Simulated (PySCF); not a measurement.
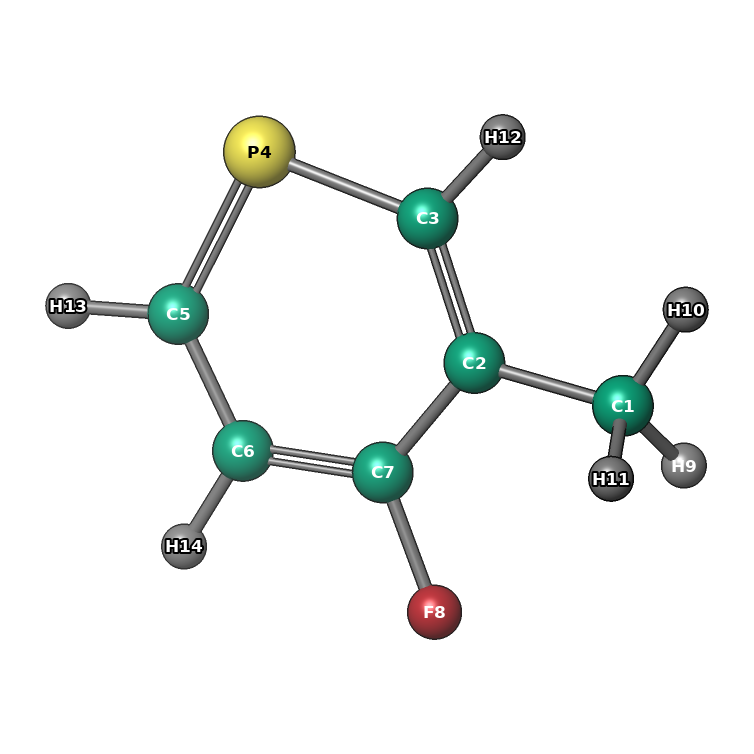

Computed geometry: GFN2-xTB optimisation. No frequency run is at hand to confirm it as a minimum. Properties computed with B3LYP/pcJ-1 indirect spin-spin coupling, non-relativistic, gas phase (PySCF 2.14.0). Isotopes: 13C, 19F, 1H, 31P.

Give the spin–spin coupling constants of these pairs, with the number of bonds between them: C3/P4, P4/C5, C2/P4, P4/C6, P4/H13, C6/F8, C1/P4, C1/F8, C3/F8, P4/C7, C5/F8, F8/H14.

| pair | bonds apart | J (Hz) |
| --- | --- | --- |
| C3, P4 | 1 | −71.1 |
| P4, C5 | 1 | −69.3 |
| C2, P4 | 2 | −15.8 |
| P4, C6 | 2 | −15.4 |
| P4, H13 | 2 | 43.0 |
| C6, F8 | 2 | 23.6 |
| C1, P4 | 3 | 1.2 |
| C1, F8 | 3 | 5.5 |
| C3, F8 | 3 | 2.9 |
| P4, C7 | 3 | 25.0 |
| C5, F8 | 3 | 5.7 |
| F8, H14 | 3 | 13.7 |

Density functionals are unreliable for couplings to fluorine, so those rows may be far off.

The geometry is semi-empirical. Around P such bond lengths and angles can be off by a tenth of an ångström or more and by several degrees, and values that hang on the shape move with them.

The B3LYP/pcJ-1 indirect spin-spin coupling run behind this (14 atoms in its input) took 77 s (wall time) on one thread of Arm Neoverse V1, with a peak memory of 1.1 GiB. The host was shared with other jobs, which can slow a run.
